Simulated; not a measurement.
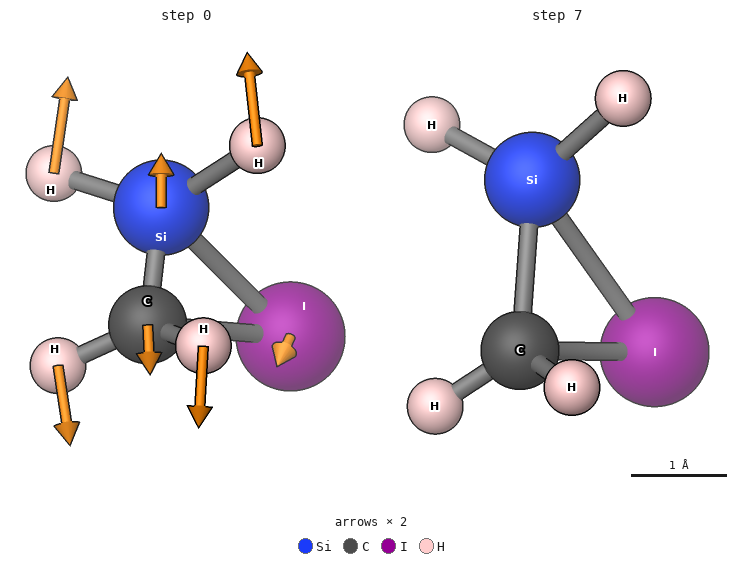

The structure of CH$_{4}$ISi (charge +1) before (left) and after (right) a relaxation, at one scale. The orange arrows give the displacements, 2 times their true length.

The picture is a ball-and-stick view, seen from a free direction.

All numbers below come from RKS PBE-D4/def2-SVP.

Input
```yaml
crystal:
  periodic: [false, false, false]
  atoms:
    - {symbol: Si, position_ang: [-0.489825, 0.229932, -0.402891]}
    - {symbol: C, position_ang: [0.407737, 0.175947, 0.535638]}
    - {symbol: I, position_ang: [0.515164, -1.960518, -0.513202]}
    - {symbol: H, position_ang: [-1.811134, -0.064525, 0.182279]}
    - {symbol: H, position_ang: [0.091894, 0.897409, -1.582337]}
    - {symbol: H, position_ang: [-0.036288, 0.017449, 1.520217]}
    - {symbol: H, position_ang: [1.322452, 0.704306, 0.260296]}
basis:
  gaussian: {orbitals: def2-SVP}
total_charge: 1
hamiltonian: {xc: pbe, dispersion: d4}
relax: {f_tol: 0.03, max_steps: 250}
```

Run as
```bash
dft run in.yaml --threads 2 --pin off --events-out ev --progress --plain --max-ram 4352MiB
```

What changed between the two?

The energy falls by 209.4 kcal/mol in 7 geometry steps. The largest force component goes from 32 to 0.0051 eV/Å. The largest moves after the best rigid fit, 0.52 Å, are those of H4 and H5. Largest moves by element: H 0.52 Å, Si 0.30 Å, C 0.27 Å, I 0.22 Å. Some distances before and after: Si1–H6 1.987 → 2.599 Å, Si1–C2 1.300 → 1.859 Å, Si1–I3 2.413 → 2.570 Å, C2–I3 2.382 → 2.254 Å. Bond angles that change, for instance: H4–Si1–H5 139.6° → 121.8°, H6–C2–H7 129.7° → 114.5°, C2–Si1–I3 73.0° → 58.6°. Cost: 12 s on 2 threads of Intel Xeon Platinum 8175M @ 2.50GHz (shared host).
